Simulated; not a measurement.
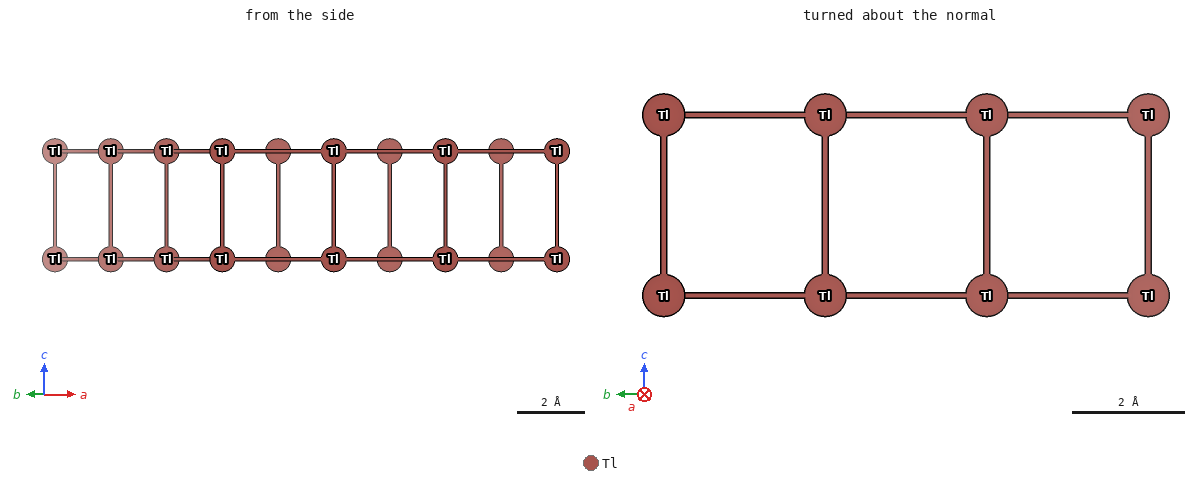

A ball-and-stick picture of a periodic sheet, seen from the side and turned about the normal. The surface normal points up in side views; the vacuum is left out. 3×3 cells are drawn in the plane, with atoms at the edges repeated.

The cell holds 2 Tl.

> How far does the slab extend along the normal?

About 3.2 Å from the lowest to the highest atom.

> How are the atomic planes stacked?

Two planes: Tl / Tl.

> How are the atoms bonded?

The coordination shell of Tl holds seven Tl at about 3.2 to 3.4 Å. The contacts within bonding distance build Tl layers parallel to the surface.

The starting point was a structure type filled with this element by a generator (whether the element takes this form wasn't checked). This is the structure after a relaxation with DFT PBE, scalar-relativistic, plane waves, PAW.

Run time: the PBE cell relaxation behind this (2 atoms in its input) took 67 s on one thread of Arm Neoverse V2, with a peak memory of 0.6 GiB. The host was shared, so the time is rough. The program was a development build.
